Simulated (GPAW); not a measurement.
# P K-edge XANES of zinc-blende (GaP)₁₋ₓ(InP)ₓ at x = 0.875, part 2 of 2

What does the P K edge look like in zinc-blende (GaP)₁₋ₓ(InP)ₓ at x = 0.875?

GPAW 26.7.0; X-ray absorption from dipole matrix elements to empty bands, plane-wave PAW LDA.

So far. Step 3 (Ground state of the crystal): The mesh shows a gap of 0.46 eV. The excited electron is kept all the same, so that all members of the series, with or without a gap, are treated alike.

### Step 5. Spectrum with XCH, P atom 2

The holes are 8.2 Å apart. In GPAW the data set carries the hole's charge, so charge=0 means a charged cell and charge=-1 a neutral one. The excited electron is kept in the cell, where it fills the lowest empty states and screens the hole. After the field has converged, empty bands are computed with the density fixed and the dipole matrix elements are summed.

The absorber has 4 In at 2.52 Å (tetrahedral).

Input file xas.py:

```python
import numpy as np
from ase import Atoms
from ase.parallel import parprint, paropen
from gpaw import GPAW, PW, FermiDirac, Mixer, MixerDif, setup_paths
from gpaw.test import gen
setup_paths.insert(0, '.')
gen('P', name='fch1s', xcname='LDA', corehole=(1, 0, 1), write_xml=True)
from gpaw.mpi import world
world.barrier()

atoms = Atoms('InPInPInPGaPInPInPInPInP',
    cell=[[0, 5.81675, 5.81675],
     [5.81675, 0, 5.81675],
     [5.81675, 5.81675, 0]],
    scaled_positions=[[0.0003313, 0.9990308, 0.9978827],
     [0.1254856, 0.124545, 0.122753],
     [0.9998954, 0.0008444, 0.497741],
     [0.1208932, 0.1386895, 0.6184803],
     [0.9997774, 0.499727, 0.0000785],
     [0.1200183, 0.6195817, 0.1393002],
     [0.9995725, 0.4995644, 0.5003971],
     [0.1188541, 0.6209617, 0.6202845],
     [0.5002104, 0.9997056, 0.0000422],
     [0.6249594, 0.1245508, 0.1248655],
     [0.5005069, 0.9966627, 0.500315],
     [0.6247418, 0.1227549, 0.6252326],
     [0.4993512, 0.5000106, 0.9988667],
     [0.6244704, 0.6249112, 0.124056],
     [0.4983946, 0.4979253, 0.4992391],
     [0.6387164, 0.6174316, 0.6196014]],
    pbc=True)
atoms.calc = calc = GPAW(legacy_gpaw=True, mode=PW(400, force_complex_dtype=True), xc='LDA', setups={1: 'fch1s'},
    kpts={'size': (3, 3, 3), 'gamma': True}, occupations=FermiDirac(0.04),
    charge=-1, mixer=Mixer(0.1, 5, 50), maxiter=150,
    convergence={'density': 0.0001, 'eigenstates': 1e-6}, txt='scf.txt')
energy = atoms.get_potential_energy() + calc.get_reference_energy()
ef = calc.get_fermi_level()
out = dict(energy=energy, fermi=ef, forces=atoms.get_forces().tolist())
parprint(f'all-electron energy {energy:.4f} eV, Fermi level {ef:.4f} eV')
ev = np.array([[calc.get_eigenvalues(k, s) for k in range(len(calc.get_ibz_k_points()))] for s in range(calc.get_number_of_spins())])
out['homo'], out['lumo'], out['counts'] = ev[ev < ef].max(), ev[ev > ef].min(), sorted(set((ev < ef).sum((0, 2)).tolist()))
out['filled'] = (ev[:, 0] < ef).sum(1).tolist()

from ase.units import Ha
from gpaw.xas import dipole_matrix_elements
nb = int(calc.get_number_of_electrons() / 2) + 201
top, nb = nb, nb + 8 + nb // 12
nscf = calc.fixed_density(kpts={'size': (4, 4, 4), 'gamma': True}, nbands=nb,
    convergence={'bands': top, 'eigenstates': 5e-3}, maxiter=60, txt='nscf.txt')
cell = atoms.cell.array
ops = [cell.T @ U.T @ np.linalg.inv(cell.T) for U in nscf.wfs.kd.symmetry.op_scc]
filled = [67]  # bands filled in the ground state, by spin
E = np.arange(-6, 30, 0.1)
fwhm = np.interp(E, [4, 25], [0.9, 3.5])
Y, X, zero, highest = 0, 0, 1e9, 1e9
for spin in range(nscf.get_number_of_spins()):
    wfs = nscf.wfs
    mine = wfs.bd.get_slice()  # this rank's bands
    A = dipole_matrix_elements(wfs.setups[1])
    eps = np.zeros((wfs.kd.nibzkpts, nb))
    d = np.zeros((3, A.shape[1], wfs.kd.nibzkpts, nb), complex)
    for kpt in wfs.kpt_u:
        if kpt.s == spin and 1 in kpt.P_ani:
            eps[kpt.k, mine] = kpt.eps_n * Ha
            d[:, :, kpt.k, mine] = (kpt.weight * wfs.nspins / 2) ** 0.5 * np.inner(A, kpt.P_ani[1])
    world.sum(eps)
    world.sum(d)
    T = np.einsum('amkn,bmkn->abkn', d, d.conj()).real
    T = sum(np.einsum('ai,ijkn,bj->abkn', R, T, R) for R in ops) / len(ops)
    empty = np.ones_like(eps, bool) & (np.arange(nb) >= filled[spin])
    zero, highest = min(zero, eps[empty].min()), min(highest, eps[:, top - 1].min())
    lines = [(eps, T, empty)] if spin == 0 else lines + [(eps, T, empty)]
for eps, T, empty in lines:
    f = np.einsum('aakn->akn', T).reshape(3, -1)
    x = eps.ravel() - zero
    w = np.interp(x, E, fwhm) / 2.35482
    g = np.exp(-0.5 * ((E[:, None] - x) / w) ** 2) / (w * (2 * np.pi) ** 0.5)
    Y = Y + (f * empty.ravel()) @ g.T
    X = X + (f * ~empty.ravel()) @ g.T
out.update(E=E.round(2).tolist(), xas=Y.tolist(), xes=X.tolist(), zero=zero, valid=highest - zero, nk=len(eps), nb=nb)
for i in range(0, len(E), 10):
    parprint(f'{E[i]:7.2f}', *(f'{v:10.3e}' for v in Y[:, i]))
import json
with paropen('out.json', 'w') as f:
    json.dump(out, f)
```

Launch:

```bash
$ OMP_NUM_THREADS=1 mpirun -n 4 gpaw python xas.py
```

Numbers of over 12 decimals in the logs are rounded to 6 here.

The log of the run:

```text
Input parameters:
  charge: -1
  convergence: {density: 0.0001,
                eigenstates: 1e-06}
  kpts: {gamma: True,
         size: (3, 3, 3)}
  maxiter: 150
  mixer: {backend: pulay,
          beta: 0.1,
          method: separate,
          nmaxold: 5,
          weight: 50}
  mode: {ecut: 400.0,
         force_complex_dtype: True,
         name: pw}
  occupations: {fixmagmom: False,
                name: fermi-dirac,
                width: 0.04}
  setups: {1: fch1s}

Initialize ...

[... PAW data sets ...]

Reference energy: -1243671.374364  # eV

Spin-paired calculation

[... convergence settings ...]
Symmetries present (total): 1
  [... symmetry matrices ...]

27 k-points: 3 x 3 x 3 Monkhorst-Pack grid
14 k-points in the irreducible part of the Brillouin zone
       k-points in crystal coordinates                weights
   0:     0.00000000    0.00000000    0.00000000          1/27
   1:     0.00000000    0.00000000    0.33333333          2/27
   2:     0.00000000    0.33333333   -0.33333333          2/27
   3:     0.00000000    0.33333333    0.00000000          2/27
   4:     0.00000000    0.33333333    0.33333333          2/27
   5:     0.33333333   -0.33333333   -0.33333333          2/27
   6:     0.33333333   -0.33333333    0.00000000          2/27
   7:     0.33333333   -0.33333333    0.33333333          2/27
   8:     0.33333333    0.00000000   -0.33333333          2/27
   9:     0.33333333    0.00000000    0.00000000          2/27
          ...
  13:     0.33333333    0.33333333    0.33333333          2/27

Wave functions: Plane wave expansion
  Cutoff energy: 400.000 eV
  Number of coefficients (min, max): 7119, 7150
  Pulay-stress correction: 0.000000 eV/Ang^3 (de/decut=0.000000)
  Using FFTW library
  Wavefunction extrapolation:
    Improved wavefunction reuse through dual PAW basis

Occupation numbers: Fermi-Dirac:
  width: 0.0400  # eV

Eigensolver
   Davidson(niter=2)

Densities:
  Coarse grid: 40*40*40 grid
  Fine grid: 80*80*80 grid
  Total Charge: 0.000000

Density mixing:
  Method: separate
  Backend: pulay
  Linear mixing parameter: 0.1
  old densities: 5
  Width of damping distribution: 1.1
  Damping of long wavelength oscillations: 50

[... Hamiltonian set-up ...]
Number of atoms: 16
Number of atomic orbitals: 99
Number of bands in calculation: 85
Number of valence electrons: 135
Bands to converge: occupied

... initialized

Initializing position-dependent things.

Density initialized from atomic densities
Creating initial wave functions:
  85 bands from LCAO basis set

                       Ga

              In         P  In
               In  In         In
                P
                     In            In
                  P

         P             P

               P
                P

       P

Atomic positions and initial magnetic moments

Positions:
   0 In    11.615547    5.806361    5.813039    ( 0.0000,  0.0000,  0.0000)
   1 P      1.438471    1.443942    1.454365    ( 0.0000,  0.0000,  0.0000)
   2 In     2.900147    8.711377    5.821053    ( 0.0000,  0.0000,  0.0000)
   3 P      4.404267    4.300751    1.509928    ( 0.0000,  0.0000,  0.0000)
   4 In     2.907244    5.815912    8.722242    ( 0.0000,  0.0000,  0.0000)
   5 P      4.414226    1.508391    4.302068    ( 0.0000,  0.0000,  0.0000)
   6 Ga     5.816526    8.724948    8.720105    ( 0.0000,  0.0000,  0.0000)
[...]
13 P      4.356555    4.353991    7.267340    ( 0.0000,  0.0000,  0.0000)
  14 In     5.800256    5.802986    5.795344    ( 0.0000,  0.0000,  0.0000)
  15 P      7.195512    7.319320    7.306699    ( 0.0000,  0.0000,  0.0000)

Unit cell:
           periodic     x           y           z      points  spacing
  1. axis:    yes    0.000000    5.816750    5.816750    40     0.1679
  2. axis:    yes    5.816750    0.000000    5.816750    40     0.1679
  3. axis:    yes    5.816750    5.816750    0.000000    40     0.1679

  Lengths:   8.226127   8.226127   8.226127
  Angles:   60.000000  60.000000  60.000000

Effective grid spacing dv^(1/3) = 0.1832

iter:   1   -95.805915
iter:   2   -92.827451   -1.52  -1.11
iter:   3   -89.359777   -1.17  -1.17
iter:   4   -89.673547   -1.93  -1.43
iter:   5   -89.155973   -2.23  -1.43
iter:   6   -89.031608   -2.37  -1.86
iter:   7   -89.014739   -3.48  -2.20
iter:   8   -89.014348c  -4.33  -2.81
iter:   9   -89.013510c  -4.71  -2.83
iter:  10   -89.013403c  -5.59  -3.14
iter:  11   -89.013347c  -5.77  -3.26
iter:  12   -89.013303c  -6.06c -3.42
iter:  13   -89.013279c  -6.52c -3.52
iter:  14   -89.013279c  -6.77c -3.63
iter:  15   -89.013281c  -6.92c -4.11c

Converged after 15 iterations.

Dipole moment: (-19.511833, -21.944809, -21.785258) |e|*Ang

Energy contributions relative to reference atoms: (reference = -1243671.374364)

Kinetic:       +184.832532
Potential:     -174.606526
External:        +0.000000
XC:            -101.170188
Entropy (-ST):   -0.014349
Local:           +1.938076
SIC:             +0.000000
--------------------------
Free energy:    -89.020456
Extrapolated:   -89.013281

Showing only first 2 kpts
 Kpt  Band  Eigenvalues  Occupancy
  0    65      4.55178    2.00000
  0    66      4.55290    2.00000
  0    67      4.82745    2.00000
  0    68      5.53922    1.99999

  1    65      4.24143    2.00000
  1    66      4.25663    2.00000
  1    67      5.80087    1.99212
[...]
Fermi level: 6.02216

No gap
No difference between direct/indirect transitions

Forces in eV/Ang:
  0 In   -0.43618   -0.37232   -0.37570
  1 P     0.01017   -0.01018   -0.01182
  2 In    0.37561    0.46583   -0.38724
  3 P     0.01804   -0.00615    0.09791
  4 In    0.36842   -0.38881    0.44777
  5 P     0.01735    0.10033   -0.01166
  6 Ga    0.03499   -0.05912   -0.05158
[...]
13 P    -0.00724    0.01485   -0.11563
 14 In    0.12774    0.05848    0.06134
 15 P    -0.00251    0.00386    0.01991
Scalar-relativistic atomic LDA calculation for P (Phosphorus, Z=15)
Core hole in 1s state (1s occupation: 1.0)
450 radial gridpoints.
|------------------------------------------------|
|------------------------------------------------|
[... the atom generator's iteration count ...]

Energy contributions:
-------------------------
Kinetic:     +261.768075
XC:           -17.966184
Potential:   -505.274962
-------------------------
Total:       -261.473071

state      eigenvalue         ekin         rmax
-----------------------------------------------
1s^1.0 :   -82.316117   109.824186        0.067
2s^2.0 :    -7.841975    17.549438        0.402
2p^6.0 :    -6.203561    17.373857        0.327
3s^2.0 :    -0.984498     2.880452        1.418
3p^3.0 :    -0.625684     2.280322        1.541
-----------------------------------------------
(units: Bohr and Hartree)

Generating PAW setup
Kinetic energy of the core from tauc = 249.749155
Cutoffs:
rc(s)=1.800
rc(p)=1.800
rc(d)=1.800
rc(vbar)=1.620
rc(comp)=1.800
rc(nct)=1.800

Kinetic energy of the core states: 249.166204
Charge: 1.0
Core electrons: 9.0
Valence electrons: 5.0
Pseudo-core charge: 0.082129
Shape function alpha=3.086
Pseudo-electron charge 5.474914
state    eigenvalue         norm
--------------------------------
3s(2) :    -0.984498     1.193424
*s    :     0.015502
3p(3) :    -0.625684     1.001979
*p    :     0.374316
*d    :     0.000000
--------------------------------

Diagonalizing with gridspacing h=0.050

state   all-electron     PAW
-------------------------------
3s:      -0.984498    -0.984928
3p:      -0.625684    -0.626173
*d:                   -0.152187
*f:                   -0.017358
-------------------------------
all-electron energy -1243760.3876 eV, Fermi level 6.0222 eV
[...]
27.00  3.327e-06  3.322e-06  3.320e-06
  28.00  3.107e-06  3.096e-06  3.099e-06
  29.00  3.342e-06  3.329e-06  3.334e-06
```

The job ended after 10 min (4 MPI ranks of Arm Neoverse V1, shared host; peak memory 0.91 GiB).

The P K spectrum, P atom 2, excited-electron core hole (neutral cell) (energy from the bottom of the conduction band, which holds the excited electron; intensity scaled to a mean of 1 over the first 20 eV):

```csv
E (eV),intensity
-2.0,0.00
-0.5,0.00
1.0,0.59
2.5,1.73
4.0,2.17
5.5,1.21
7.0,1.30
8.5,1.02
10.0,0.53
11.5,0.79
13.0,1.07
14.5,0.99
16.0,0.76
17.5,0.58
19.0,0.63
20.5,0.74
22.0,0.80
23.5,1.02
25.0,1.12
26.5,0.97
28.0,0.85
```

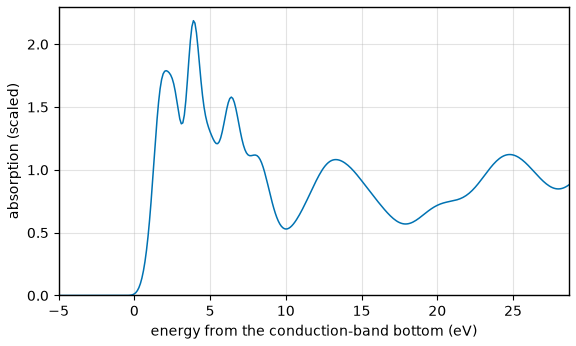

The P K edge, P atom 2, excited-electron core hole (neutral cell): main maxima at 2.1, 3.9 and 6.4 eV.

Main maxima below 24 eV (height): 2.1 eV (1.79), 3.9 eV (2.19), 6.4 eV (1.58) and 13.3 eV (1.08). A K edge sees empty p states on the absorber.

The total-energy difference is 2146.91 eV. One term is added: -15.84 eV, since the hole is spin-paired here and a spin-polarised one costs that much less in the free atom (computed apart). The photon energy is then 2131.07 eV. The functional leaves an error in such absolute values: in the free atom LDA prices this hole 8.5 eV below PBE (computed apart), and PBE is itself good to a few eV.

### Step 6. Cell without a hole, the energy reference

The absorbing element, whose data set is made anew, changes for the next run, so it gets a reference energy of its own.

Input file scf.py:

```python
import numpy as np
from ase import Atoms
from ase.parallel import parprint, paropen
from gpaw import GPAW, PW, FermiDirac, Mixer, MixerDif, setup_paths
from gpaw.test import gen
setup_paths.insert(0, '.')
gen('Ga', name='nch1s', xcname='LDA', corehole=(1, 0, 0), write_xml=True)
from gpaw.mpi import world
world.barrier()

atoms = Atoms('InPInPInPGaPInPInPInPInP',
    cell=[[0, 5.81675, 5.81675],
     [5.81675, 0, 5.81675],
     [5.81675, 5.81675, 0]],
    scaled_positions=[[0.0003313, 0.9990308, 0.9978827],
     [0.1254856, 0.124545, 0.122753],
     [0.9998954, 0.0008444, 0.497741],
     [0.1208932, 0.1386895, 0.6184803],
     [0.9997774, 0.499727, 0.0000785],
     [0.1200183, 0.6195817, 0.1393002],
     [0.9995725, 0.4995644, 0.5003971],
     [0.1188541, 0.6209617, 0.6202845],
     [0.5002104, 0.9997056, 0.0000422],
     [0.6249594, 0.1245508, 0.1248655],
     [0.5005069, 0.9966627, 0.500315],
     [0.6247418, 0.1227549, 0.6252326],
     [0.4993512, 0.5000106, 0.9988667],
     [0.6244704, 0.6249112, 0.124056],
     [0.4983946, 0.4979253, 0.4992391],
     [0.6387164, 0.6174316, 0.6196014]],
    pbc=True)
atoms.calc = calc = GPAW(legacy_gpaw=True, mode=PW(400, force_complex_dtype=True), xc='LDA', setups={6: 'nch1s'},
    kpts={'size': (3, 3, 3), 'gamma': True}, occupations=FermiDirac(0.02),
    charge=0, mixer=Mixer(0.1, 5, 50), maxiter=150,
    convergence={'density': 0.0001, 'eigenstates': 1e-6}, txt='scf.txt')
energy = atoms.get_potential_energy() + calc.get_reference_energy()
ef = calc.get_fermi_level()
out = dict(energy=energy, fermi=ef, forces=atoms.get_forces().tolist())
parprint(f'all-electron energy {energy:.4f} eV, Fermi level {ef:.4f} eV')
ev = np.array([[calc.get_eigenvalues(k, s) for k in range(len(calc.get_ibz_k_points()))] for s in range(calc.get_number_of_spins())])
out['homo'], out['lumo'], out['counts'] = ev[ev < ef].max(), ev[ev > ef].min(), sorted(set((ev < ef).sum((0, 2)).tolist()))
out['filled'] = (ev[:, 0] < ef).sum(1).tolist()
import json
with paropen('out.json', 'w') as f:
    json.dump(out, f)
```

Launch:

```bash
$ OMP_NUM_THREADS=1 mpirun -n 4 gpaw python scf.py
```

The log of the run:

```text
Input parameters:
  convergence: {density: 0.0001,
                eigenstates: 1e-06}
  kpts: {gamma: True,
         size: (3, 3, 3)}
  maxiter: 150
  mixer: {backend: pulay,
          beta: 0.1,
          method: separate,
          nmaxold: 5,
          weight: 50}
  mode: {ecut: 400.0,
         force_complex_dtype: True,
         name: pw}
  occupations: {fixmagmom: False,
                name: fermi-dirac,
[...]
4s(2) :    -0.336865     1.140380
*s    :     0.663135
4p(1) :    -0.100461     1.012264
*p    :     0.899539
*d    :     0.000000
--------------------------------

Diagonalizing with gridspacing h=0.050

state   all-electron     PAW
-------------------------------
4s:      -0.336865    -0.337024
4p:      -0.100461    -0.100552
*d:                    0.030615
*f:                    0.065359
-------------------------------
all-electron energy -1245907.2938 eV, Fermi level 4.9111 eV
[key lines of the parts left out:]
Converged after 14 iterations.
Dipole moment: (-19.374558, -21.855187, -21.703270) |e|*Ang
Free energy:    -78.358243
Fermi level: 4.91106
```

The job ended after 82 s (4 MPI ranks; peak memory 0.36 GiB).

Reference energy: -1245907.294 eV with the cores included.

### Step 7. Spectrum with XCH, Ga atom 7

The holes are 8.2 Å apart. The excited electron is kept in the cell, where it fills the lowest empty states and screens the hole. After the field has converged, empty bands are computed with the density fixed and the dipole matrix elements are summed.

The absorber has 4 P at 2.42 Å (tetrahedral).

Edit xas.py of step 5 so:

```diff
@@ -6,3 +6,3 @@
 setup_paths.insert(0, '.')
-gen('P', name='fch1s', xcname='LDA', corehole=(1, 0, 1), write_xml=True)
+gen('Ga', name='fch1s', xcname='LDA', corehole=(1, 0, 1), write_xml=True)
 from gpaw.mpi import world
@@ -31,3 +31,3 @@
     pbc=True)
-atoms.calc = calc = GPAW(legacy_gpaw=True, mode=PW(400, force_complex_dtype=True), xc='LDA', setups={1: 'fch1s'},
+atoms.calc = calc = GPAW(legacy_gpaw=True, mode=PW(400, force_complex_dtype=True), xc='LDA', setups={6: 'fch1s'},
     kpts={'size': (3, 3, 3), 'gamma': True}, occupations=FermiDirac(0.04),
@@ -53,3 +53,3 @@
 E = np.arange(-6, 30, 0.1)
-fwhm = np.interp(E, [4, 25], [0.9, 3.5])
+fwhm = np.interp(E, [4, 25], [1.82, 3.5])
 Y, X, zero, highest = 0, 0, 1e9, 1e9
@@ -58,3 +58,3 @@
     mine = wfs.bd.get_slice()  # this rank's bands
-    A = dipole_matrix_elements(wfs.setups[1])
+    A = dipole_matrix_elements(wfs.setups[6])
     eps = np.zeros((wfs.kd.nibzkpts, nb))
@@ -62,5 +62,5 @@
     for kpt in wfs.kpt_u:
-        if kpt.s == spin and 1 in kpt.P_ani:
+        if kpt.s == spin and 6 in kpt.P_ani:
             eps[kpt.k, mine] = kpt.eps_n * Ha
-            d[:, :, kpt.k, mine] = (kpt.weight * wfs.nspins / 2) ** 0.5 * np.inner(A, kpt.P_ani[1])
+            d[:, :, kpt.k, mine] = (kpt.weight * wfs.nspins / 2) ** 0.5 * np.inner(A, kpt.P_ani[6])
     world.sum(eps)
```

Launch:

```bash
$ OMP_NUM_THREADS=1 mpirun -n 4 gpaw python xas.py
```

The log of the run:

```text
Input parameters:
  charge: -1
  convergence: {density: 0.0001,
                eigenstates: 1e-06}
  kpts: {gamma: True,
         size: (3, 3, 3)}
  maxiter: 150
  mixer: {backend: pulay,
          beta: 0.1,
          method: separate,
          nmaxold: 5,
          weight: 50}
  mode: {ecut: 400.0,
         force_complex_dtype: True,
         name: pw}
  occupations: {fixmagmom: False,
[...]
*p    :     0.576803
*d    :     0.000000
--------------------------------

Diagonalizing with gridspacing h=0.050

state   all-electron     PAW
-------------------------------
4s:      -0.729245    -0.729478
4p:      -0.423197    -0.423398
*d:                   -0.111370
*f:                   -0.021469
-------------------------------
all-electron energy -1235525.9844 eV, Fermi level 5.9095 eV
[...]
28.00  1.097e-07  1.097e-07  1.096e-07
  29.00  9.491e-08  9.494e-08  9.495e-08
[key lines of the parts left out:]
Converged after 14 iterations.
Dipole moment: (-19.468248, -21.949651, -21.797512) |e|*Ang
Free energy:    -86.618656
Fermi level: 5.90952
```

Run time: 9.8 min. Hardware: 4 MPI ranks; peak memory 0.9 GiB.

The Ga K spectrum, Ga atom 7, excited-electron core hole (neutral cell) (energy from the bottom of the conduction band, which holds the excited electron; intensity scaled to a mean of 1 over the first 20 eV):

```csv
E (eV),intensity
-2.0,0.00
-0.5,0.03
1.0,0.48
2.5,1.24
4.0,1.87
5.5,1.24
7.0,0.99
8.5,1.01
10.0,1.11
11.5,1.07
13.0,1.00
14.5,0.91
16.0,0.82
17.5,0.70
19.0,0.70
20.5,0.80
22.0,0.89
23.5,1.02
25.0,1.06
26.5,0.91
28.0,0.69
```

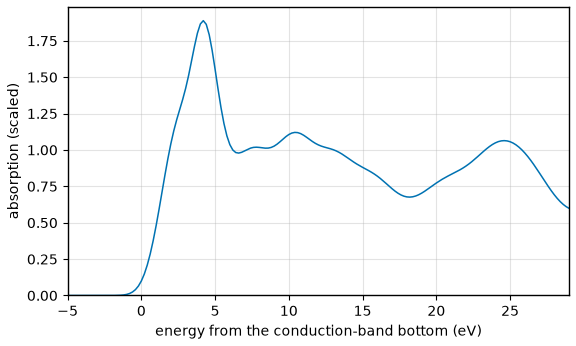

The Ga K edge, Ga atom 7, excited-electron core hole (neutral cell): main maxima at 4.2, 10.4 and 24.6 eV.

Main maxima below 28 eV (height): 4.2 eV (1.89), 10.4 eV (1.12) and 24.6 eV (1.06). 

The energy difference (zero at 10381 eV) isn't read as a photon energy: for so heavy an absorber the terms left out (the hole's spin, the functional's error) amount to tens of eV or more.

### Step 8. Results

| Property | Result |
| --- | --- |
| absorber and edge | P K, atom 2 of the ground-state input (counted from 1) |
| surroundings | 4 In at 2.52 Å (tetrahedral) |
| highest intensity below 16 eV | 3.9 eV above the zero, height 2.19 |
| photon energy of the zero, with the added terms | 2131.1 eV (raw 2146.9 eV; LDA puts this hole about 8 eV below PBE, itself good to a few eV) |

The P K edge of atom 2, with 4 In at 2.52 Å (tetrahedral), has its highest intensity of the first 16 eV at 3.9 eV above the zero, near 2135 eV in photon energy (LDA puts this hole about 8 eV below PBE, itself good to a few eV), 2.2 times the mean level of the first 20 eV (Gaussian full width 0.9 eV up to 4 eV, rising linearly to 3.5 eV at 25 eV). The mesh is coarse (0.23 Å⁻¹ between points), so small maxima may be mesh ripples. Lifetime broadening is put in by hand, and intensities beyond about 20 eV depend on it and on the partial waves.

[Banner, clock and machine lines of the logs are left out without a mark of their own.]

[Logs are printed without paths, hosts, clocks, repeated set-up lines and the standing remarks that a program may print on its own settings, such as how far it seeks lower states.]

[Hosts, paths, dates, database ids (printed as entryN), source tags and the programs' standing remarks are cut or masked in the printed files.]

[Lists of maxima count a maximum above −3 eV only where it reaches 4 % of the highest in the window and stands out from its surroundings by 2 % of it (1.5 % where it reaches 55 %); shoulders and weaker maxima are passed over, and of the rest the first, up to two pre-edge ones and the few strongest are named.]
